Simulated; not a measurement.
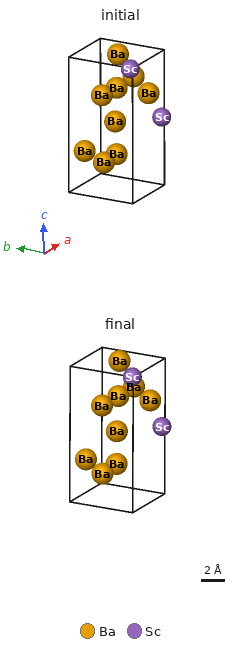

The structure of a crystal of Ba4Sc (a generated structure, set up in P1) (coarse preliminary run) before (top) and after (bottom) a relaxation, at one scale.

A spheres-only model of the cell of the calculation, seen from a free direction.

These are results of DFT PBE, scalar-relativistic, plane waves, PAW, not measurements. Settings: plane-wave cutoff 420 eV; k-point mesh 4 × 4 × 2; occupations gaussian; smearing width 0.2 eV; no spin polarisation; cell and atoms relaxed; force threshold 0.025 eV/Å; at most 60 steps.

### Summarise the run.

The run was cut off at its time limit before the relaxation converged, so the last structure is only a point on the way. The energy falls by 18.8 meV per atom in 2 geometry steps. The largest force component goes from 0.64 to 0.052 eV/Å. Pressure: 0.15 GPa at the start and 0.00 GPa at the end. A Ba atom moves most relative to the cell: 0.27 Å roughly along [−2 1 −1]. By element the largest moves are Ba 0.27 Å, Sc 0.18 Å. The drawn cell changes as follows: a 6.399 → 6.462 Å (+1.0 %), b 6.539 → 6.458 Å (−1.2 %), c 12.838 → 12.893 Å (+0.4 %), α 88.9° → 89.7°, β 90.2° → 90.4°, γ 88.9° → 88.7°; the volume changes by +0.2 %. Near-neighbour distances that change, for instance: Ba–Sc 4.560 → 4.310 Å, Ba–Sc 4.015 → 4.257 Å, Ba–Sc 4.100 → 4.317 Å, Ba–Sc 5.177 → 4.971 Å. Among the angles between lasting bonds that change: Ba–Ba–Ba 89.2° → 81.4°, Ba–Ba–Ba 173.3° → 165.6°, Ba–Ba–Ba 171.6° → 179.2°. The space group stays P1 (No. 1). Cost: 5 min on 1 thread of Arm Neoverse V2, with other jobs on the host, peak memory 0.86 GiB.
